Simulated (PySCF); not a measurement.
NMR shielding calculation of BH4 (charge −1)

BH4 (borohydride), charge −1, SMILES [BH4-], computed with GIAO PBE0/pcSseg-1 NMR shielding, non-relativistic, gas phase (PySCF 2.14.0).

The geometry comes from this level: GFN2-xTB, MD frame at 3300 fs, 500 K. Figures and captions count atoms from 1; the log counts them from 0 in places.

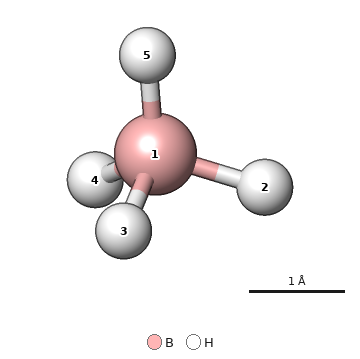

**Figure 1.** The structure as given in the input (ball-and-stick view, seen at a tilt; atoms are numbered from 1 in the order of the input). Bond lengths as drawn: B–H 1.11 to 1.26 Å.

### The input
```
{"job": {"kind": "nmr", "xc": "PBE0", "basis": "pcSseg-1", "pop": false}, "charge": -1, "multiplicity": 1}
B     -0.614375     2.944022    -7.996198
H     -1.493889     3.391590    -7.304404
H     -1.025352     3.420472    -9.089769
H     -0.669239     1.708472    -8.054744
H      0.370922     3.390019    -7.746175
```

The first line tells a small driver script what to run in PySCF; the rest is the geometry in Å.

Run on 1 CPU thread, shared host.

Launch command:
```bash
OMP_NUM_THREADS=1 python <driver script> task.json out
```

### Output
```
coarse grid: 3568 points
cycle   1  E = -27.1062216075  dE = -2.006e-01  |g| = 4.332e-01  |ddm| = 1.581e+00
cycle   2  E = -27.1184602370  dE = -1.224e-02  |g| = 4.173e-01  |ddm| = 1.102e+00
cycle   3  E = -27.1851900931  dE = -6.673e-02  |g| = 4.899e-03  |ddm| = 5.052e-01
cycle   4  E = -27.1851977751  dE = -7.682e-06  |g| = 1.883e-03  |ddm| = 1.224e-02
final grid: 32696 points
cycle   5  E = -27.1907298302  dE = -9.894e-06  |g| = 2.633e-03  |ddm| = 1.117e-02
cycle   6  E = -27.1907302255  dE = -3.953e-07  |g| = 2.328e-03  |ddm| = 4.980e-03
cycle   7  E = -27.1907320822  dE = -1.857e-06  |g| = 1.390e-04  |ddm| = 2.453e-03
cycle   8  E = -27.1907320895  dE = -7.322e-09  |g| = 1.335e-05  |ddm| = 2.141e-04
cycle   9  E = -27.1907320896  dE = -6.586e-11  |g| = 1.319e-06  |ddm| = 2.628e-05
```

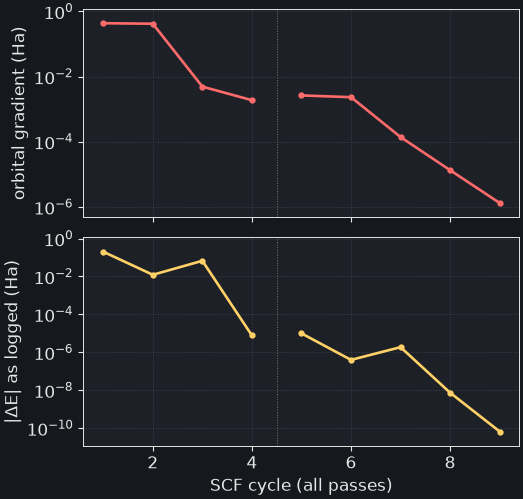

**Figure 2.** Convergence of the self-consistent field: orbital gradient and size of the energy change against the SCF cycle. The dotted line marks the change from a coarse to the final integration grid. The first 4 cycles use a coarse grid, the final grid takes over at cycle 5, and the field converges after 9 cycles in all.

```
converged SCF energy = -27.1907320896

GIAO shielding tensors (ppm)
atom      isotropic    diamagn.    paramagn.     s11        s22        s33       span
  0 B      158.761     179.886     -21.124    155.462    157.201    163.621      8.159
  1 H       32.533      29.201       3.332     30.924     31.386     35.289      4.365
  2 H       31.882      29.572       2.311     30.364     30.674     34.609      4.244
  3 H       32.310      27.638       4.672     30.801     30.968     35.160      4.358
  4 H       34.122      29.803       4.319     32.501     32.748     37.118      4.617
```

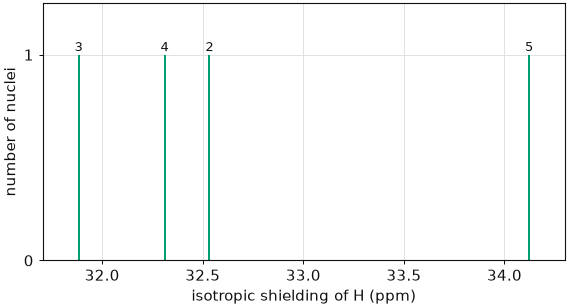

**Figure 3.** Isotropic shieldings of the hydrogen nuclei in this fixed geometry, labelled by atom number; shielding grows to the right, so chemical shift grows to the left. The least shielded is H3 (31.9 ppm), the most shielded H5 (34.1 ppm).

### Results in brief

| quantity | value |
| --- | --- |
| outcome | converged |
| total energy | −27.190732 hartree |
| HOMO | −1.16 eV |
| LUMO | 8.37 eV |
| isotropic shielding, B | 158.8 ppm |
| isotropic shielding, H | 31.9 to 34.1 ppm |
| peak memory | 0.27 GiB |

Cost: the PBE0/pcSseg-1 NMR shielding run behind this (5 atoms in its input) took 0.47 s of wall time on one thread of Arm Neoverse V1. The machine was shared, so the time is rough.
